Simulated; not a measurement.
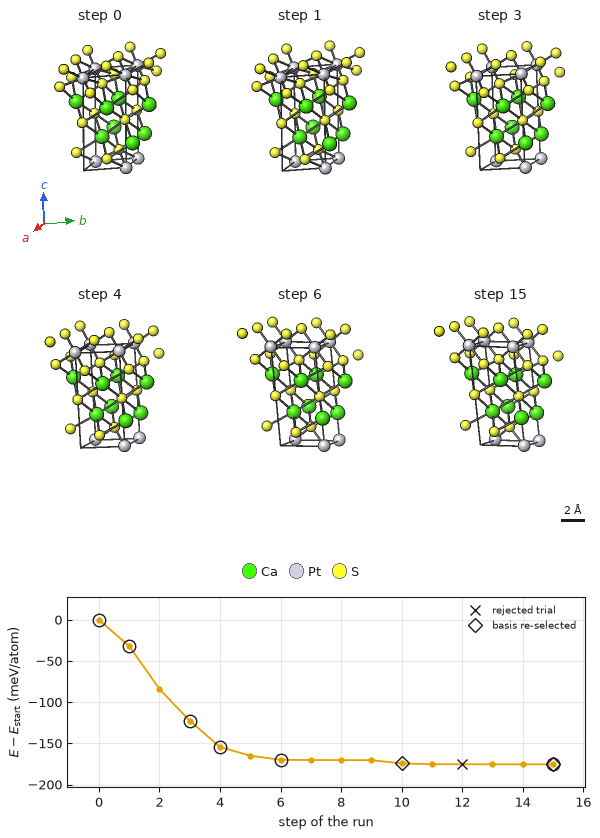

Frames of a relaxation of a crystal of Ca$_{2}$PtS$_{3}$ (built on the K2NaCl3-164 type type), marked on the history of the run. Style: ball-and-stick. Shown: the cell of the calculation, slightly off an axis.

Case: shaken.

These are results of DFT, PBEsol, plane waves, PAW, not measurements.

Input file:
```yaml
crystal:
  lattice:
    - [4.0511117242, 3.05793e-05, 0.0531460631]
    - [-2.0255293749, 3.4085422962, 0.0036307221]
    - [0.1132903052, 0.074345029, 8.6139488459]
  atoms:
    - { symbol: Ca, position: [0.3344223917, 0.6459594597, 0.688180292] }
    - { symbol: Ca, position: [0.6487162984, 0.3368189431, 0.3182049031] }
    - { symbol: Pt, position: [0.0019518887, -0.0019879374, -0.0051086123] }
    - { symbol: S, position: [0.3337335753, 0.6419583585, 0.1374602349] }
    - { symbol: S, position: [0.6520327536, 0.3492902445, 0.8897530017] }
    - { symbol: S, position: [-0.0148956696, -0.0294692686, 0.5146539891] }
kpoints:
  mp_grid: { grid: [6, 6, 2] }
hamiltonian:
  xc: pbesol
scf:
  occupations: { method: fermi_dirac, width: 0.05 }
relax:
  f_tol: 0.01
  cell: {}
  max_steps: 120
output:
  write_density: true
  write_potential: true
  elf: true
  volumetric_format: npy
```

Launched with:
```bash
dft run input.yaml --threads 2 --pin off --max-ram 2211MiB --backend cpu --events-out ev --progress --plain --runs-dir out
```

> Describe the path.

Over 12 accepted moves (15 points after the start) the energy falls by 175 meV per atom. Largest force component: 0.5 eV/Å at the start, 0.0059 eV/Å at the end. The pressure goes from 0.57 to −0.01 GPa. The line search rejected the trial step at point 12 of the run, counted from 0. At 2 points the geometry stayed and the basis and grid were re-selected for the new cell (energy shift of 4.0 meV per atom at most each time). The atom that moves furthest relative to the cell is S5 (1.10 Å along [−3 3 −1]). Largest moves by element: S 1.10 Å, Ca 0.59 Å, Pt 0.12 Å. Cell: a 4.051 → 4.193 Å (+3.5 %), b 3.965 → 4.193 Å (+5.7 %), c 8.615 → 9.427 Å (+9.4 %), α 89.9° → 103.3°, β 88.5° → 76.7°, γ 120.7° → 127.6°. Volume +6.7 %. Some distances before and after: Pt3–S5 2.617 → 4.202 Å, Pt3–S4 2.707 → 4.200 Å, Pt3–S4 (another image) 2.597 → 2.349 Å, Ca1–S5 2.986 → 2.789 Å. Near contacts open, among them: Pt3–S4 (2.71 → 4.20 Å), Pt3–S5 (2.62 → 4.20 Å). Among the angles between lasting bonds that change: Ca1–S5–Pt3 81.9° → 113.5°, Ca2–S4–Pt3 174.7° → 144.1°, Ca2–S4–Pt3 84.5° → 113.5°. The space group (tolerance 0.01 Å) goes from P1 (No. 1) to C2/m (No. 12). Cost: 2.2 min on 2 threads of Arm Neoverse V1, with other jobs on the host, peak memory 0.46 GiB. Energy changes below include the shifts from bases selected anew. From step 0 to 1: Ca1 moves most (0.20 Å), energy −31.8 meV per atom. From step 1 to 3: S atoms move most (0.37 Å), volume +2.9 %, energy −90.7 meV per atom. From step 3 to 4: S5 moves most (0.22 Å), volume +0.5 %, energy −31.8 meV per atom. From step 4 to 6: S atoms move most (0.39 Å), volume +2.8 %, energy −15.5 meV per atom. From step 6 to 15: S atoms move most (0.14 Å), volume +0.4 %, energy −5.5 meV per atom.
